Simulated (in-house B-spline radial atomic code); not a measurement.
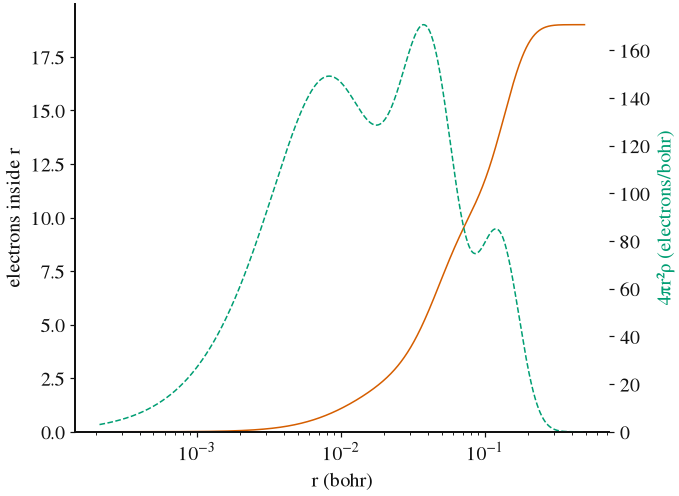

System: the americium ion Am⁷⁶⁺, configuration [Ar] 3d1 (open shells shared over both j by 2j + 1). The calculation used an in-house B-spline radial code at this level: Dirac-Hartree-Fock, average of configuration, Fermi nucleus, basis-set limit.

```
Z = 95
electrons = 19.0
configuration = [Ar] 3d1
hamiltonian = dirac
method = hf
spin_polarised = False
nucleus = fermi
rms_radius = 5.9048
mass_number = 243
atomic_mass = 243.061379889
speed_of_light = 137.035999084
```

The plot shows the number of electrons inside radius r (solid) and the radial density 4πr²ρ (dashed).

> Describe it and give its main numbers.

The count levels off at 19 electrons. Half of them lie within 0.0708 bohr, 90 % within 0.172 bohr and 99 % within 0.248 bohr. The radial density has minima at 0.018 and 0.085 bohr, where the count stands at 2.1 and 10.6; these part the shells that the density resolves.

Time and hardware: a run of the calculation behind this took 0.55 s of wall time on one thread (processor not recorded).
